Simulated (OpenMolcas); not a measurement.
SiHF3: single-point calculation (part 1 of 3)

SiHF3, SMILES [H][Si](F)(F)F, computed with CASSCF/6-31G* (OpenMolcas 26.06).

The geometry comes from this level: GFN2-xTB.

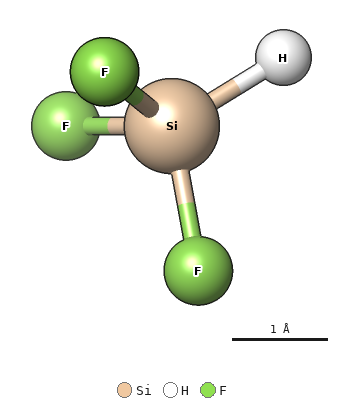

Fig. 1: The structure (ball-and-stick view, seen at a tilt). Bond lengths as drawn: F–Si 1.58 Å and H–Si 1.43 Å.

## The input
```
&gateway
xbas
Si.6-31G*
H.6-31G*
F.6-31G*
End of Basis
zmat
Si1
H2 1 1.427327
F3 1 1.580169 2 113.15461
F4 1 1.580064 2 113.43282 3 -120.03154
F5 1 1.580085 2 113.3455 3 119.98501
End of ZMAT
ricd
&seward
&rasscf
fileorb = $CurrDir/step2.RasOrb
spin = 1
nactel = 8 0 0
inactive = 17
ras2 = 7
orblisting = Few
```

Run on 1 thread of Intel Xeon (Sapphire Rapids), 64 GiB of memory available, shared host.

Launched with:
```bash
export MOLCAS_MEM=1860
pymolcas step10.input > step10.log
```

## Output
```
--- Start Module: gateway ---

                                              &GATEWAY

                       available to each process: 1.9 GB of memory, 1 thread

++    Symmetry information:
      ---------------------

                    Character Table for C1

                             E
                    a        1  x, y, xy, Rz, z, xz, Ry, yz, Rx, I
--

++    Basis set information:
      ----------------------

      Basis set label: SI.6-31G**....

      Electronic valence basis set:
      ------------------
      Associated Effective Charge  14.000000 au
      Associated Actual Charge     14.000000 au
      Nuclear Model: Point charge

      Shell  nPrim  nBasis  Cartesian Spherical Contaminant
         s      16       4        X
         p      10       3        X
         d       1       1        X

      Basis set label: H.6-31G....

      Electronic valence basis set:
      ------------------
      Associated Effective Charge   1.000000 au
      Associated Actual Charge      1.000000 au
      Nuclear Model: Point charge

      Shell  nPrim  nBasis  Cartesian Spherical Contaminant
         s       4       2        X

      Basis set label: F.6-31G**....

      Electronic valence basis set:
      ------------------
      Associated Effective Charge   9.000000 au
      Associated Actual Charge      9.000000 au
      Nuclear Model: Point charge

      Shell  nPrim  nBasis  Cartesian Spherical Contaminant
         s      10       3        X
         p       4       2        X
         d       1       1        X
--

++    Molecular structure info:
      -------------------------

                    ************************************************
                    **** Cartesian Coordinates / bohr, angstrom ****
                    ************************************************

     Center  Label                x              y              z                     x              y              z
        1      SI1              0.000000       0.000000       0.000000              0.000000       0.000000       0.000000
        2      H2               0.000000       0.000000       2.697257              0.000000       0.000000       1.427327
        3      F3               2.745549       0.000000      -1.174170              1.452882       0.000000      -0.621344
        4      F4              -1.371122       2.371837      -1.187409             -0.725567       1.255122      -0.628350
        5      F5              -1.370117      -2.374546      -1.183248             -0.725035      -1.256556      -0.626148

                    ***************************************
                    *    InterNuclear Distances / bohr    *
                    ***************************************

               1 SI1           2 H2            3 F3            4 F4            5 F5
    1 SI1      0.000000
    2 H2       2.697257        0.000000
    3 F3       2.986087        4.746155        0.000000
    4 F4       2.985888        4.753548        4.751081        0.000000
    5 F5       2.985928        4.751211        4.751553        4.746386        0.000000

                    *******************************************
                    *    InterNuclear Distances / angstrom    *
                    *******************************************

               1 SI1           2 H2            3 F3            4 F4            5 F5
    1 SI1      0.000000
    2 H2       1.427327        0.000000
    3 F3       1.580169        2.511557        0.000000
    4 F4       1.580064        2.515469        2.514164        0.000000
    5 F5       1.580085        2.514233        2.514414        2.511679        0.000000

                    **************************************
                    *    Valence Bond Angles / degree    *
                    **************************************
                          Atom centers                 Phi
                      2 H2       1 SI1      3 F3       113.15
                      2 H2       1 SI1      4 F4       113.43
                      2 H2       1 SI1      5 F5       113.35
                      3 F3       1 SI1      4 F4       105.42
                      3 F3       1 SI1      5 F5       105.43
                      4 F4       1 SI1      5 F5       105.27
--

            Nuclear Potential Energy            188.62786504 au

--- Stop Module: gateway /rc=_RC_ALL_IS_WELL_ ---

--- Start Module: seward ---

                                              &SEWARD

                       available to each process: 1.9 GB of memory, 1 thread

               SEWARD will generate:
                  Multipole Moment integrals up to order  2
                  Kinetic Energy integrals
                  Nuclear Attraction integrals (point charge)
                  One-Electron Hamiltonian integrals
                  Velocity integrals
                  Orbital angular momentum around (  0.0010  -0.0006  -0.7517 )
                  Velocity quadrupole around (  0.0010  -0.0006  -0.7517 )
                  RI decomposed two-electron repulsion integrals stored Cholesky style
                   - acCD auxiliary basis
                   - CD Threshold:   1.00E-04

                   Integrals are discarded if absolute value <: 1.00E-14
                   Integral cutoff threshold is set to       <: 1.00E-16

            Nuclear Potential Energy            188.62786504 au

      Basis set specifications :
      Symmetry species         a
      Basis functions           66

--- Stop Module: seward /rc=_RC_ALL_IS_WELL_ ---

--- Start Module: rasscf ---

                                              &RASSCF

                       available to each process: 1.9 GB of memory, 1 thread

      Header of the ONEINT file:
      --------------------------

      OrdInt status: non-squared

      Cartesian coordinates in angstrom:
      -----------------------------------------------------
      No.  Label        X            Y            Z
      -----------------------------------------------------
       1   SI1        0.00000000   0.00000000   0.00000000
       2   H2         0.00000000   0.00000000   1.42732700
       3   F3         1.45288186   0.00000000  -0.62134401
       4   F4        -0.72556670   1.25512228  -0.62834963
       5   F5        -0.72503456  -1.25655579  -0.62614777
      -----------------------------------------------------
      Nuclear repulsion energy =  188.62786504

++    Wave function specifications:
      -----------------------------

      Number of closed shell electrons          34
      Number of electrons in active shells       8
      Max number of holes in RAS1 space          0
      Max nr of electrons in RAS3 space          0
      Number of inactive orbitals               17
      Number of active orbitals                  7
      Number of secondary orbitals              42
      Spin quantum number                      0.0
      State symmetry                             1
--

++    Orbital specifications:
      -----------------------

      Symmetry species                           1
                                                 a
      Frozen orbitals                            0
      Inactive orbitals                         17
      Active orbitals                            7
      RAS1 orbitals                              0
      RAS2 orbitals                              7
      RAS3 orbitals                              0
      Secondary orbitals                        42
      Deleted orbitals                           0
      Number of basis functions                 66
--

++    CI expansion specifications:
      ----------------------------

      Number of CSFs                           490
      Number of spin combinations              630
      Number of determinants                  1225
      Number of root(s) required                 1
      Root chosen for geometry opt.              1
      CI root used                               1

      highest root included in the CI            1
      max. size of the explicit Hamiltonian    200
--

++    Optimization specifications:
      ----------------------------

      RASSCF algorithm: LK RI/DF
      Maximum number of macro iterations       200
      Maximum number of SX iterations          100
      Threshold for RASSCF energy            1.000E-08
      Threshold for max MO rotation          1.000E-01
      Threshold for max BLB element          1.000E-04
      Level shift parameter                  5.000E-01
      Make Quasi-Newton update
--

      The MO-coefficients are taken from the file:
      step2.RasOrb
      Title: RASSCF average (pseudo-natural) orbitals

      Total molecular charge    0.00

      ************************************************************************************************************************
      *                                            Wave function control section                                             *
      ************************************************************************************************************************

                                         RASSCF iterations: Energy and convergence statistics
                                         ----------------------------------------------------

          iter iter root      energy       change     param      element    value   shift minimum  type update hh:mm:ss
 Nr of preliminary CI iterations:   3
        1   1    5    1  -588.08294309    0.00E+00  -9.80E-05   20  34 1  2.86E-05   0.00   0.00    SX    NO    0:00:00
        2   1    4    1  -588.08294310   -8.35E-09   2.69E-05   21  43 1  7.98E-06   0.00   0.00    SX    NO    0:00:00
        3   1    4    1  -588.08294310   -7.41E-10  -2.06E-05   20  27 1 -1.89E-06   0.00   0.00    SX    NO    0:00:00
        4   5    5    1  -588.08294353   -4.30E-07*  5.67E-05   21  35 1 -2.23E-05   0.00   0.00    SX    NO    0:00:00
        5   1    5    1  -588.08294353   -3.59E-09  -3.62E-05   16  44 1  1.28E-05   0.00   1.25    QN   YES    0:00:00
      Convergence after  5 iterations
        6   3    5    1  -588.08294353   -2.00E-09  -3.62E-05   21  41 1  6.98E-06   0.00   1.25    QN   YES    0:00:00

      ************************************************************************************************************************
                                                      Wave function printout:
                       occupation of active orbitals, and spin coupling of open shells (u,d: Spin up or down)
      ************************************************************************************************************************

      Note: transformation to natural orbitals
      has been made, which may change the order of the CSFs.

      printout of CI-coefficients larger than  0.05 for root  1
      energy=    -588.082944
      conf/sym  1111111     Coeff  Weight
             1  2222000  -0.98853 0.97720
           185  0222002   0.05360 0.00287

      Natural orbitals and occupation numbers for root  1
      sym 1:   1.982996   1.987305   1.985457   1.998219   0.011918   0.015439   0.018666

      ************************************************************************************************************************
      *                                                    Final results                                                     *
      ************************************************************************************************************************

++    Final optimization conditions:
      ------------------------------

      Average CI energy                            -588.08294353
      RASSCF energy for state  1                   -588.08294353
      Super-CI energy                                -0.00000000
      RASSCF energy change                            0.00000000
      Max change in MO coefficients              -7.502E-05
      Max non-diagonal density matrix element    -3.616E-05
      Maximum BLB matrix element                  6.980E-06
      (orbital pair  21,  41 in symmetry   1)
      Norm of electronic gradient            1.969E-05
--

      Final state energy(ies):
      ------------------------

::    RASSCF root number  1 Total energy:   -588.08294353

++    Molecular orbitals:
      -------------------

      Pseudonatural active orbitals and approximate occupation numbers

      Molecular orbitals for symmetry species 1: a

      Orbital                 1         2         3         4         5         6         7         8         9        10
      Energy           -68.8905  -26.3277  -26.3199  -26.3136   -6.2357   -4.3441   -4.3437   -4.3420   -1.6097   -1.4930
      Occ. No.           2.0000    2.0000    2.0000    2.0000    2.0000    2.0000    2.0000    2.0000    2.0000    2.0000
```

Time and hardware: the OpenMolcas run behind this (5 atoms in its input) needed 2.4 s on one thread of Intel Xeon Platinum 8488C (Sapphire Rapids). The machine was shared, so the time is rough.
